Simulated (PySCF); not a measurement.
**C7H5P: density, localisation and related maps**

Input

```
{"job": {"kind": "uv", "xc": "PBE0", "basis": "def2-SVPD", "nstates": 8, "ntriplets": 3}, "charge": 0, "multiplicity": 1}
C      3.022665    -0.426913    -0.414479
C      1.844349    -0.259374    -0.253616
C      0.456010    -0.063455    -0.063732
C     -0.075579     1.218135    -0.224702
C     -1.409332     1.510554    -0.063084
P     -2.652273     0.372412     0.357201
C     -1.697778    -1.073302     0.482742
C     -0.340591    -1.158182     0.279709
H      4.052067    -0.572958    -0.554253
H      0.608877     2.014787    -0.489576
H     -1.728550     2.535804    -0.207716
H     -2.232491    -1.978365     0.745173
H      0.148238    -2.118656     0.388606
```

Command:

```sh
OMP_NUM_THREADS=1 python probes_run.py task.json out
```

Geometry: GFN2-xTB.

Method: PySCF, PBE0/def2-SVPD, SCF density, gas phase.

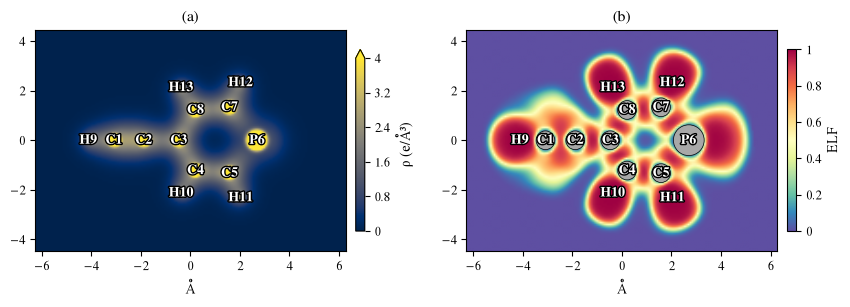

Figure 1. (a) total electron density; (b) electron localisation function on the molecular plane. Grey discs cover the atomic cores in the ELF map.

Question: What does the map show?

Answer: Atoms in the plane: C, P and H.
C–C (1.20 Å): ρ at the midpoint is about 2.7 e/Å³; the ELF peaks at about 0.85 between the atoms; a multiple bond.
C–P (1.74 Å): the density is about 1.3 e/Å³ at the midpoint; the ELF peaks at about 0.95 between the atoms; a covalent bond.
C–H (1.05 Å): ρ at the midpoint is about 2.1 e/Å³; the ELF climbs to about 1 towards the hydrogen, as it does in any bond to H; an ordinary covalent bond to hydrogen.
C–C (1.37 Å): ρ at the midpoint is about 2.1 e/Å³; the ELF peaks at about 0.95 between the atoms; localised, covalent bonding.
The ELF also peaks beside P6, away from the bonds: lone-pair regions.

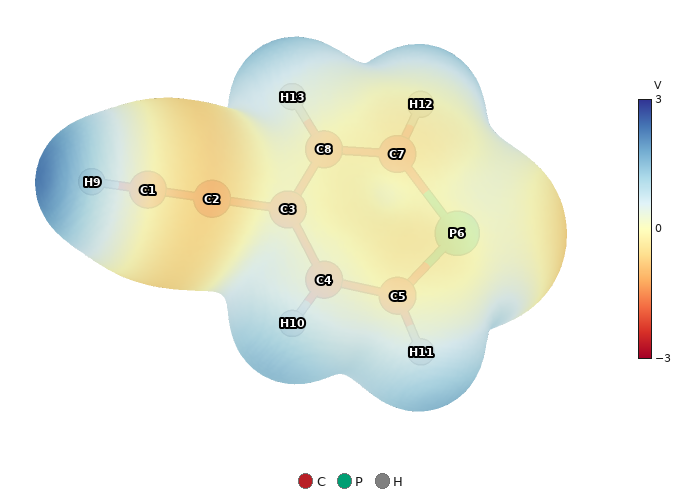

Figure 2. The electrostatic potential painted on the density surface at 0.004 e/bohr³, seen at a tilt; red is negative and blue positive.

Question: Where is the surface potential most negative and most positive?

Answer: The most negative region (about −0.8 V) lies over P6, the most positive (about +2.2 V) over H9.

Question: What dipole moment does the calculation give?

Answer: Its dipole moment is 1.09 D.

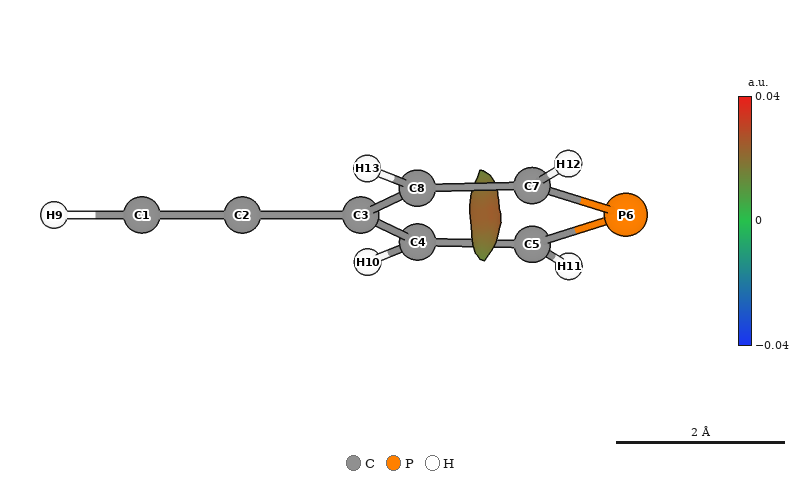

Figure 3. Non-covalent interaction (NCI) plot: the surface where the reduced density gradient is 0.5, for densities under 0.05 a.u., coloured by sign(λ₂)ρ; seen from one side.

Question: Which non-covalent interactions does the plot reveal?

Answer: Inside the ring or cage of C3, C4, C5, P6, C7 and C8: steric crowding (red).

The TDDFT PBE0/def2-SVPD run behind this (13 atoms in its input) took 37 s of wall time on one thread of Arm Neoverse V1, with a peak memory of 0.82 GiB. The host was shared with other jobs.
